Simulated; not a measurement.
## Electronic structure of HCN···CH6Si (SMILES C#N.C[SiH3]) in real space

```xyz
11

C    -0.1777    0.3145   -2.7020
N     0.6837   -0.4288   -2.5673
H    -0.9818    1.0082   -2.8234
C     0.8120   -0.7533    1.0830
Si   -0.6047    0.4543    0.9509
H     0.4914   -1.6709    1.5812
H     1.6336   -0.3225    1.6595
H     1.1854   -1.0119    0.0901
H    -1.7311   -0.1215    0.1636
H    -0.1798    1.7100    0.2704
H    -1.1309    0.8217    2.2941
```

Geometry: PBE0-D4/def2-TZVP.

Level of theory: RKS PBE0-D4/def2-TZVPPD.

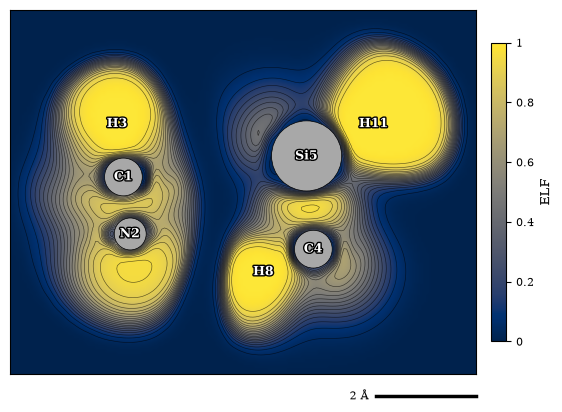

Figure 1. ELF on the plane of atoms Si5, C4 and H8. Grey discs cover the atomic cores.

### Read the bonding off the picture.

Atoms in the plane: C, N, H and Si. C1···Si5 (3.68 Å): the ELF dips to about 0 between them (a non-bonded, intermolecular contact). C–N (1.15 Å): the ELF peaks at about 0.85 between the atoms; a short, multiple covalent bond. C–Si (1.87 Å): the ELF peaks at about 0.95 between the atoms (a covalent bond). C–H (1.07 Å): the ELF climbs to about 1 towards the hydrogen, as it does in any bond to H: an ordinary covalent bond to hydrogen. Si–H (1.49 Å): the ELF climbs to about 1 towards the hydrogen. The ELF also peaks beside N2, away from the bonds: lone-pair regions.

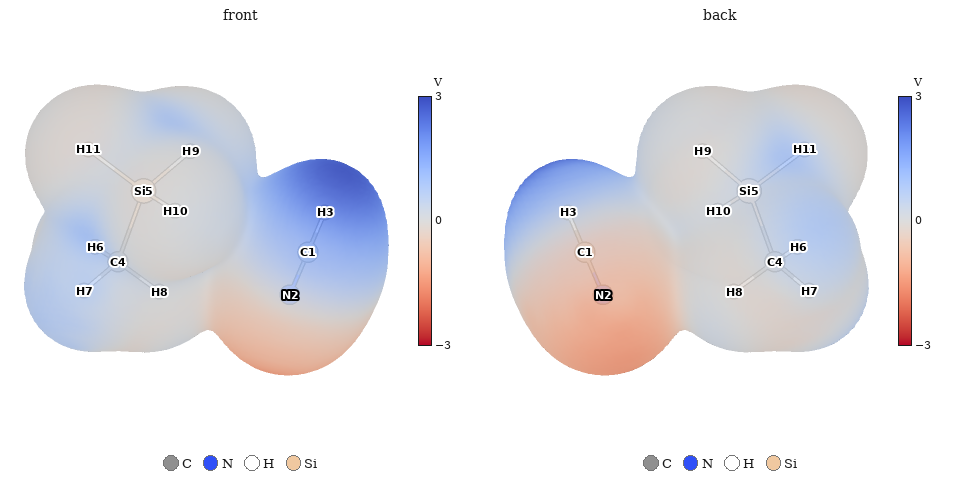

Figure 2. The electrostatic potential painted on the density surface at 0.002 e/bohr³, seen from the front and from behind; the colour scale runs from red (negative) to blue (positive).

### Where is the surface potential most negative and most positive?

The most negative region (about −1.4 V) lies over N2, the most positive (about +2.7 V) over H3. N2 is a likely acceptor of a hydrogen bond.

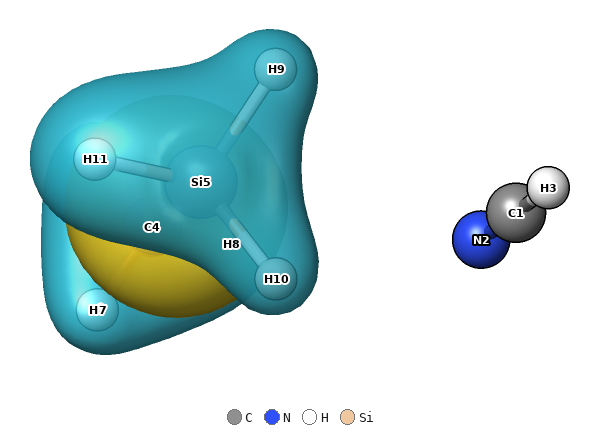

Figure 3. The HOMO at ±0.1 Å⁻³ᐟ² (yellow and cyan are the two phases), seen from one side.

### Describe this orbital and give its energy.

By Hirshfeld shares it lies mainly on C4 (about 40 %), Si5 (about 30 %) and H11 (about 10 %). Its energy is −9.16 eV.

The PBE0-D4/def2-TZVPPD run behind this (11 atoms in its input) took 1.2 s on 4 threads of AMD EPYC 9R45. The command was `dft run in.yaml --threads 4 --pin off --events-out ev --progress --plain --max-ram 9574MiB`. The host was shared, so the time is rough. The program was a development build.
